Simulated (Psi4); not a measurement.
# CHS (thioformyl radical): U-wB97X-D/def2-SVP (density fitting with cc-pvdz-jkfit, sweep point 2)

What is the vertical ionisation energy of CHS (thioformyl radical) at U-wB97X-D/def2-SVP (density fitting with cc-pvdz-jkfit, sweep point 2)? 

The calculation is run with Psi4 1.11.

2 further runs of the same task are left out: 2 set aside as unsound or not needed.

## (1) The structure to begin with

CHS has 3 atoms, charge 0, and is taken as a doublet. As SMILES, `[CH]=S`. The shape is that of a GFN2-xTB optimisation.

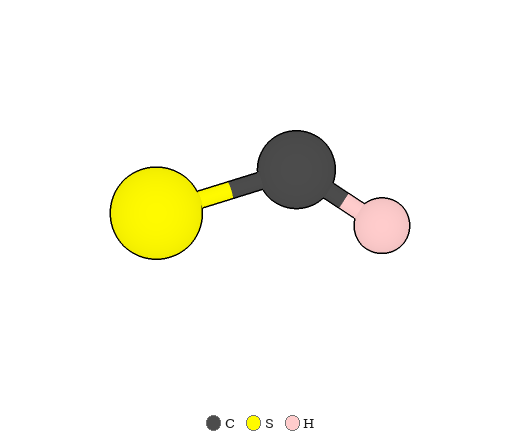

The structure, seen from a chosen angle (carbon dark grey, sulfur yellow, hydrogen pink).

## (2) The energy at U-wB97X-D/def2-SVP (density fitting with cc-pvdz-jkfit, sweep point 2)

File chs.inp:

```
memory 1.6 GB

molecule mol {
  0 2
  C     -0.30713719     0.69783806    -0.08673843
  S      2.13769599    -0.44091090     1.12336659
  H     -1.83055880    -0.25692716    -1.03662816
  units bohr
  symmetry c1
}

set basis def2-SVP
set reference uks
set puream true
set scf_type df
set dft_radial_points 99
set dft_spherical_points 590
set df_basis_scf cc-pvdz-jkfit
set maxiter 150

energy_value, wavefunction = energy('wb97x-d', return_wfn=True)
```

Started as:

```sh
$ psi4 chs.inp chs.out -n 1
```

chs.out (excerpt; [...] marks lines left out):

```text
[...]
  Running in c1 symmetry.
[...]
  Nuclear repulsion =   38.964786257119300
[...]
  Multiplicity = 2
[...]
  Nalpha       = 12
  Nbeta        = 11
[...]
    Number of basis functions: 37
[...]
   @DF-UKS iter   1:  -436.58317883672072   -3.79330e-01   7.32429e-03 DIIS/ADIIS
[...]
   @DF-UKS iter  11:  -436.62909220309626   -2.67585e-08   7.41194e-07 DIIS
[...]
   @S^2 Observed:                7.570734278E-01
[...]
    Orbital Energies [Eh]
    ---------------------
    Alpha Occupied:
       1A    -89.034290     2A    -10.373961     3A     -8.087926
       4A     -6.039863     5A     -6.038549     6A     -6.036174
       7A     -0.916438     8A     -0.681902     9A     -0.521470
      10A     -0.437884    11A     -0.421038    12A     -0.286771
    Alpha Virtual:
      13A     -0.021106    14A      0.165461    15A      0.246303
      16A      0.376247    17A      0.507608    18A      0.536283
      19A      0.567291    20A      0.572529    21A      0.706445
      22A      0.716621    23A      0.727861    24A      0.741210
      25A      0.760010    26A      0.830271    27A      0.896841
[...]
  @DF-UKS Final Energy:  -436.62909220309626
   => Energetics <=
    Nuclear Repulsion Energy =             38.9647862571193002
    One-Electron Energy =                -678.3094561962964235
    Two-Electron Energy =                 225.3710722104624153
    DFT Exchange-Correlation Energy =     -22.6554179768565653
    Empirical Dispersion Energy =          -0.0000764975250285
    VV10 Nonlocal Energy =                  0.0000000000000000
    Total Energy =                       -436.6290922030962633
[...]
 Multipole Moments:
 ------------------------------------------------------------------------------------
     Multipole            Electronic (a.u.)      Nuclear  (a.u.)        Total (a.u.)
 ------------------------------------------------------------------------------------
 L = 1.  Multiply by 2.5417464519 to convert [e a0] to [Debye]
 Dipole X            :          1.4997228           -1.8188300           -0.3191072
 Dipole Y            :         -0.2629173           -0.0661343           -0.3290515
 Dipole Z            :          0.0000000            0.0000000            0.0000000
 Magnitude           :                                                    0.4583714
[...]
```

Wall time 5.7 s (1 thread of Intel Xeon Platinum 8488C (Sapphire Rapids), shared host); peak memory 0.37 GiB.

## (3) The singlet cation

File job.in:

```
memory 1600 MB

molecule system {
  1 1
  C     -0.30713719     0.69783806    -0.08673843
  S      2.13769599    -0.44091090     1.12336659
  H     -1.83055880    -0.25692716    -1.03662816
  units au
  symmetry c1
}

set {
  puream               true
  scf_type             df
  dft_radial_points    99
  dft_spherical_points 590
  df_basis_scf         cc-pvdz-jkfit
}

E = energy('wb97x-d/def2-SVP')
```

Started as:

```sh
$ psi4 -i job.in -o job.out -n 1
```

job.out (excerpt; [...] marks lines left out):

```text
[...]
  Running in c1 symmetry.
[...]
  Nuclear repulsion =   38.964786257119300
[...]
  Multiplicity = 1
[...]
  Nalpha       = 11
  Nbeta        = 11
[...]
    Number of basis functions: 37
[...]
   @DF-RKS iter   1:  -436.28693123819187   -8.30825e-02   4.20135e-03 DIIS/ADIIS
[...]
   @DF-RKS iter   9:  -436.30391854010702   -9.08602e-09   3.37445e-07 DIIS
[...]
    Orbital Energies [Eh]
    ---------------------
    Doubly Occupied:
       1A    -89.394537     2A    -10.722236     3A     -8.443162
       4A     -6.395956     5A     -6.392050     6A     -6.391043
       7A     -1.234367     8A     -0.978568     9A     -0.827358
      10A     -0.724485    11A     -0.721769
[...]
  @DF-RKS Final Energy:  -436.30391854010702
   => Energetics <=
    Nuclear Repulsion Energy =             38.9647862571193002
    One-Electron Energy =                -670.6552717290260262
    Two-Electron Energy =                 217.8310692657449863
    DFT Exchange-Correlation Energy =     -22.4444258364202724
    Empirical Dispersion Energy =          -0.0000764975250285
    VV10 Nonlocal Energy =                  0.0000000000000000
    Total Energy =                       -436.3039185401070768
[...]
 Multipole Moments:
 ------------------------------------------------------------------------------------
     Multipole            Electronic (a.u.)      Nuclear  (a.u.)        Total (a.u.)
 ------------------------------------------------------------------------------------
 L = 1.  Multiply by 2.5417464519 to convert [e a0] to [Debye]
 Dipole X            :          1.0269386           -1.8188300           -0.7918914
 Dipole Y            :         -0.0383148           -0.0661343           -0.1044490
 Dipole Z            :          0.0000000            0.0000000            0.0000000
 Magnitude           :                                                    0.7987500
[...]
```

Run time: 4.5 s. Hardware: 1 thread of Intel Xeon Platinum 8488C (Sapphire Rapids), shared host; peak memory 0.37 GiB.

## (4) Summary of results

At U-wB97X-D/def2-SVP (density fitting with cc-pvdz-jkfit, sweep point 2):

| quantity | value |
| --- | --- |
| doublet CHS: total energy | -436.62909 Eh |
| doublet CHS: dipole moment | 1.17 D |
| doublet CHS: HOMO energy (highest over α and β) | -7.80 eV |
| doublet CHS: LUMO energy (lowest over α and β) | -0.57 eV |
| doublet CHS: dispersion energy | -0.20 kJ/mol |
| doublet CHS: ⟨S²⟩ | 0.757 |
| singlet cation: total energy | -436.30392 Eh |
| singlet cation: HOMO energy | -19.64 eV |
| singlet cation: LUMO energy | -9.81 eV |
| singlet cation: HOMO–LUMO gap | 9.83 eV |
| singlet cation: dispersion energy | -0.20 kJ/mol |
| vertical ionisation energy (to the singlet cation) | 8.848 eV |

The vertical ionisation energy comes to 8.85 eV (854 kJ/mol). Only the singlet of the ionised species was computed; a triplet could lie lower.
